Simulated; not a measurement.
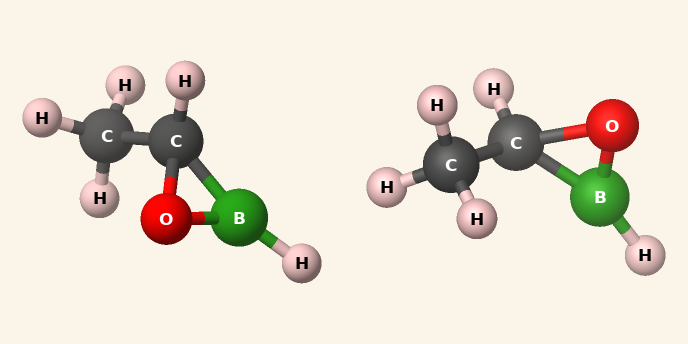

The same structure drawn twice, from different directions.

The geometry was computed by an optimisation with PBE0-D4/def2-TZVP.

Question: Count the atoms of each element.

Answer: C₂H₅BO, 9 atoms: 2 carbon, 5 hydrogen, 1 boron and 1 oxygen.

Question: Count the bonded pairs by element.

Answer: 4 C–H, 1 C–C, 1 C–B, 1 B–O, 1 C–O, 1 B–H.

Question: Name some functional groups or characteristic bonds that it holds.

Answer: Among them: B–H bond.

Question: Which point group does it belong to?

Answer: C1.

More results for the same structure follow; atom numbers are the same in all pictures, views and colours differ.

Electronic properties

Method: RKS PBE0-D4/def2-TZVPP.

Predict the main results.

- HOMO energy (Kohn–Sham orbital): −7.82 eV
- LUMO energy (Kohn–Sham orbital): −0.38 eV
- HOMO–LUMO gap: 7.43 eV
- dispersion correction: −10.1 kJ/mol

Vibrations

Harmonic vibrations computed with RKS PBE0-D4/def2-TZVP at a stationary point of the same level.

Question: How many vibrational modes are there, and where do they lie?

Answer: 21 modes: 190, 332, 392, 694, 766, 829, 968, 1013, 1031, 1118, 1251, 1336, 1399, 1457, 1477, 1499, 2738, 3044, 3112, 3120, 3138 cm⁻¹.

Charges

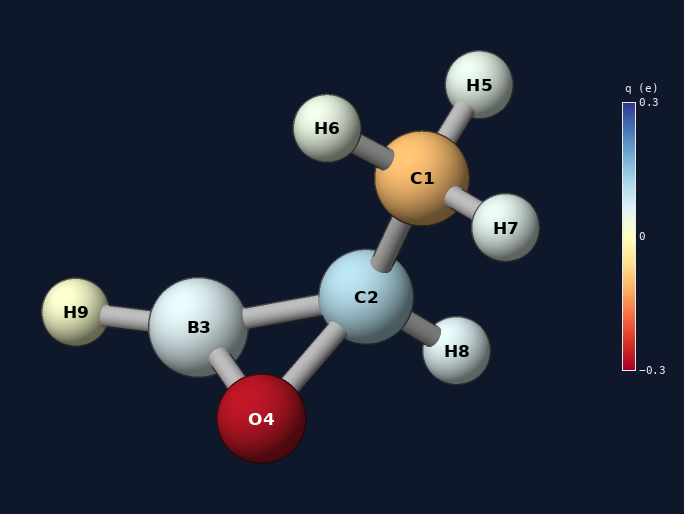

Atoms are coloured by their Mulliken charges. Properties computed with RKS r2SCAN-D4/def2-TZVPP.

Question: Which atom carries the highest charge (most positive or least negative)?

Answer: C2 (0.11 e).

Question: And the lowest?

Answer: O4 (−0.27 e).

Give the Mulliken charges atom by atom.

```tsv
atom	value (e)
C1	−0.10
C2	0.11
B3	0.06
O4	−0.27
H5	0.04
H6	0.04
H7	0.05
H8	0.06
H9	0.01
```

Mulliken values depend strongly on the basis set and can even reverse the polarity of a bond.

Wall-clock times with 9 atoms in the input: PBE0-D4/def2-TZVPP single point, 2 s; r2SCAN-D4/def2-TZVPP single point, 3.7 s; PBE0-D4/def2-TZVP relaxation, 19 s; PBE0-D4/def2-TZVP vibrational analysis, 78 s. They ran on 2 threads of Arm Neoverse V2. Launch command: `dft run in.yaml --threads 2 --pin off --events-out ev --progress --plain --max-ram 4352MiB`. The times give a sense of scale, and aren't a controlled comparison. The hosts were shared, and the program was a development build.
